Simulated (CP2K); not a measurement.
# N2H3 (hydrazinyl radical): DFTB2

What is the vertical doublet–quartet gap of N2H3 (hydrazinyl radical) at DFTB2? 

The calculation is run with CP2K 2026.2.

### Step 1. The structure to begin with

N2H3: 5 atoms, total charge 0, spin state doublet. SMILES: `[NH]N`. The coordinates come from a GFN2-xTB relaxation. This is one conformer, not always the lowest.

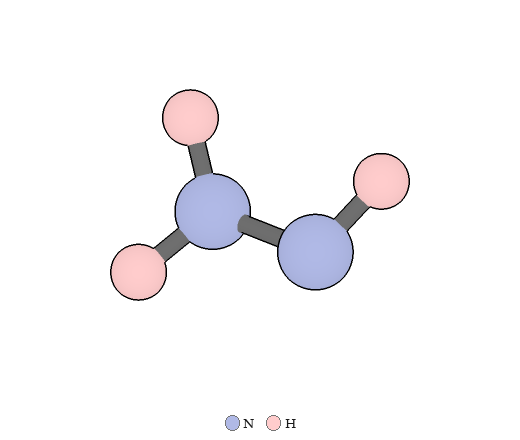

The structure, seen from a chosen angle (nitrogen light blue, hydrogen pink).

### Step 2. Energy and forces at DFTB2

Contents of gas.inp:

```
&GLOBAL
  PROJECT_NAME gas
  RUN_TYPE ENERGY_FORCE
  PRINT_LEVEL MEDIUM
&END GLOBAL

&FORCE_EVAL
  METHOD QS
  &DFT
    MULTIPLICITY 2
    UKS T
    &QS
      METHOD DFTB
      EPS_DEFAULT 1.0E-10
      &DFTB
        SELF_CONSISTENT T
        &PARAMETER
          PARAM_FILE_PATH DFTB/scc
          PARAM_FILE_NAME scc_parameter
          UFF_FORCE_FIELD uff_table
        &END PARAMETER
      &END DFTB
    &END QS
    &POISSON
      PERIODIC NONE
      POISSON_SOLVER ANALYTIC
    &END POISSON
    &SCF
      SCF_GUESS ATOMIC
      EPS_SCF 1.0E-06
      MAX_SCF 40
      &OT
        MINIMIZER CG
        PRECONDITIONER FULL_SINGLE_INVERSE
      &END OT
      &OUTER_SCF
        EPS_SCF 1.0E-06
        MAX_SCF 10
      &END OUTER_SCF
    &END SCF
    &PRINT
      &MOMENTS
        PERIODIC F
        REFERENCE COM
        MAX_MOMENT 1
      &END MOMENTS
      &MO_CUBES
        NLUMO 3
        NHOMO -1
        WRITE_CUBE F
      &END MO_CUBES
      &HIRSHFELD OFF
      &END HIRSHFELD
    &END PRINT
  &END DFT
  &SUBSYS
    &CELL
      ABC 17.8 18 17.5
      PERIODIC NONE
    &END CELL
    &COORD
      N     -0.174970    -0.805480     0.447260
      N     -0.126270     0.251970    -0.365880
      H      0.751750    -0.989150     0.831090
      H     -1.043070     0.577800    -0.638700
      H      0.592550     0.964850    -0.273770
    &END COORD
    &TOPOLOGY
      &CENTER_COORDINATES
      &END CENTER_COORDINATES
    &END TOPOLOGY
  &END SUBSYS
  &PRINT
    &FORCES ON
    &END FORCES
  &END PRINT
&END FORCE_EVAL
```

On the command line:

```
OMP_NUM_THREADS=1 cp2k.psmp gas.inp > gas.out
```

The log of the run:

```text
CP2K| version string:                                       CP2K version 2026.2
[...]
 GLOBAL| Method name                                                        CP2K
[...]
 GLOBAL| Run type                                                   ENERGY_FORCE
[...]
                             - Atoms:                                          5
[...]
                             - Spherical basis functions:                     11
[...]
 Number of electrons:                                                          7
[...]
     1 OT CG       0.80E-01    0.0     0.14861703        -4.1760913501 -4.18E+00
[...]
    32 OT CG       0.21E+00    0.0     0.00000100        -5.7615328150 -3.24E-11
  *** SCF run converged in    32 steps ***
[...]
 TB_DIPOLE| Moment [Debye]          0.57328078       1.78669019      -0.71658959
 TB_DIPOLE| Derivative [a.u.]       0.00000000       0.00000000       0.00000000
 *** WARNING in qs_scf_post_tb.F:608 :: Printing of MO cube files not ***
 *** implemented for TB methods.                                      ***
 ENERGY| Total FORCE_EVAL ( QS ) energy [hartree]             -5.761532815046628
 FORCES| Atomic forces [hartree/bohr]
 FORCES|   Atom     x               y               z               |f|
 FORCES|      1 -8.41579471E-03 -1.14731595E-02  3.86515048E-03   1.47444355E-02
 FORCES|      2 -8.16532218E-03 -7.94031523E-03 -6.27992143E-03   1.30060949E-02
 FORCES|      3  2.40479237E-02 -7.52429399E-03  1.35481395E-02   2.86089097E-02
 FORCES|      4 -1.90615026E-02  1.96916211E-02 -1.49819873E-02   3.12339681E-02
 FORCES|      5  1.15946958E-02  7.24614758E-03  3.84861869E-03   1.42040660E-02
 FORCES| Sum    -2.77555756E-17 -9.36750677E-17 -2.60208521E-17
 FORCES| Total atomic force                                       1.01106256E-16
[...]
```

It took 1.4 s on 1 thread of Arm Neoverse N1, shared host; peak memory 0.14 GiB.

### Step 3. The quartet at the same level

Contents of job.inp:

```
&FORCE_EVAL
  METHOD QS
  &DFT
    CHARGE 0
    MULTIPLICITY 4
    UNRESTRICTED_KOHN_SHAM T
    ! Quickstep
    &QS
      METHOD DFTB
      EPS_DEFAULT 1.0E-10
      &DFTB
        SELF_CONSISTENT T
        &PARAMETER
          PARAM_FILE_PATH DFTB/scc
          PARAM_FILE_NAME scc_parameter
          UFF_FORCE_FIELD uff_table
        &END PARAMETER
      &END DFTB
    &END QS
    ! cluster boundary conditions
    &POISSON
      PERIODIC NONE
      POISSON_SOLVER ANALYTIC
    &END POISSON
    &SCF
      SCF_GUESS ATOMIC
      EPS_SCF 1.0E-06
      MAX_SCF 40
      &OT ON
        MINIMIZER CG
        PRECONDITIONER FULL_SINGLE_INVERSE
      &END OT
      &OUTER_SCF
        EPS_SCF 1.0E-06
        MAX_SCF 10
      &END OUTER_SCF
    &END SCF
    ! extra output
    &PRINT
      &MOMENTS
        PERIODIC F
        REFERENCE COM
        MAX_MOMENT 1
      &END MOMENTS
      &MO_CUBES
        NLUMO 3
        NHOMO -1
        WRITE_CUBE F
      &END MO_CUBES
      &HIRSHFELD OFF
      &END HIRSHFELD
    &END PRINT
  &END DFT
  ! structure
  &SUBSYS
    ! vacuum box
    &CELL
      ABC [angstrom] 17.8 18 17.5
      PERIODIC NONE
    &END CELL
    &COORD
      N     -0.174970    -0.805480     0.447260
      N     -0.126270     0.251970    -0.365880
      H      0.751750    -0.989150     0.831090
      H     -1.043070     0.577800    -0.638700
      H      0.592550     0.964850    -0.273770
    &END COORD
    &TOPOLOGY
      &CENTER_COORDINATES
      &END CENTER_COORDINATES
    &END TOPOLOGY
  &END SUBSYS
  &PRINT
    &FORCES ON
    &END FORCES
  &END PRINT
&END FORCE_EVAL
&GLOBAL
  PROJECT_NAME job
  RUN_TYPE ENERGY_FORCE
  PRINT_LEVEL MEDIUM
&END GLOBAL
```

On the command line:

```
OMP_NUM_THREADS=1 cp2k.psmp -i job.inp > job.out 2>&1
```

The log of the run:

```text
CP2K| version string:                                       CP2K version 2026.2
[...]
 GLOBAL| Method name                                                        CP2K
[...]
 GLOBAL| Run type                                                   ENERGY_FORCE
[...]
                             - Atoms:                                          5
[...]
                             - Spherical basis functions:                     11
[...]
 Number of electrons:                                                          8
[...]
     1 OT CG       0.80E-01    0.0     0.16783350        -3.9371477717 -3.94E+00
[...]
     5 OT CG       0.29E+00    0.0     0.00000078        -5.1163576525 -4.44E-11
  *** SCF run converged in     5 steps ***
[...]
 TB_DIPOLE| Moment [Debye]          0.37122450       0.51601213      -0.01023210
 TB_DIPOLE| Derivative [a.u.]       0.00000000       0.00000000       0.00000000
 *** WARNING in qs_scf_post_tb.F:608 :: Printing of MO cube files not ***
 *** implemented for TB methods.                                      ***
 ENERGY| Total FORCE_EVAL ( QS ) energy [hartree]             -5.116357652481734
 FORCES| Atomic forces [hartree/bohr]
 FORCES|   Atom     x               y               z               |f|
 FORCES|      1 -4.29139944E-01  5.27243693E-02 -1.60353324E-01   4.61144380E-01
 FORCES|      2  1.67951189E-01 -3.97284066E-01  9.45954059E-02   4.41577312E-01
 FORCES|      3  3.90421888E-01 -6.87874497E-02  1.55476569E-01   4.25833215E-01
 FORCES|      4 -2.79735664E-01  1.52101583E-01 -7.87001163E-02   3.27994880E-01
 FORCES|      5  1.50502531E-01  2.61245564E-01 -1.10185346E-02   3.01697969E-01
 FORCES| Sum     5.55111512E-17 -1.11022302E-16 -3.29597460E-17
 FORCES| Total atomic force                                       1.28428129E-16
[...]
```

Run time: 1.7 s. Hardware: 1 thread of Arm Neoverse N1, shared host; peak memory 0.14 GiB.

### Step 4. Outcome

Level: DFTB2.

| quantity | value |
| --- | --- |
| doublet: total energy | -5.76153 Eh |
| doublet: dipole moment (from atomic charges alone) | 2.01 D |
| doublet: largest force on an atom | 1.606 eV/Å |
| quartet: total energy | -5.11636 Eh |
| quartet: dipole moment (from atomic charges alone) | 0.64 D |
| quartet: largest force on an atom | 23.713 eV/Å |
| vertical energy of the quartet above the doublet | 17.556 eV |

The method runs without spin polarisation, so open shells lack the exchange term that lowers high spin: such gaps come out too high and can have the wrong sign. The largest force (doublet) is 1.61 eV/Å: the shape isn't a stationary point for this species at this level. At this shape the quartet lies 17.56 eV (1694 kJ/mol) above the doublet. Mulliken charges (doublet) run from -0.38 on N1 to +0.17 on H4.
